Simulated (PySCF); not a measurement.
```
atom   x (Å)   y (Å)    z (Å)
  Ga  0.0000  0.0000  -0.3438
   N  0.0000  0.0000   1.6922
```

All numbers below come from PySCF, PBE0/aug-cc-pVDZ(-PP), non-relativistic Hamiltonian with scalar-relativistic core potentials where named, at a bond length of 2.036 Å.

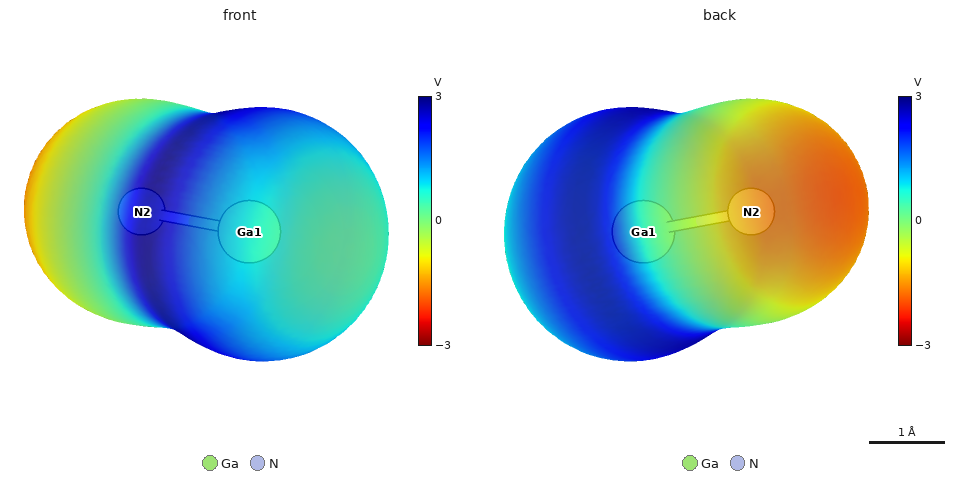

GaN (triplet). The molecular electrostatic potential painted on the density surface at 0.004 e/bohr³, seen from the front and from behind; red is negative and blue positive.

Q: Describe the electrostatic potential map.

A: The most negative region (about −2.1 V) lies over N2, the most positive (about +2.8 V) over Ga1. N2 is a likely acceptor of a hydrogen bond.
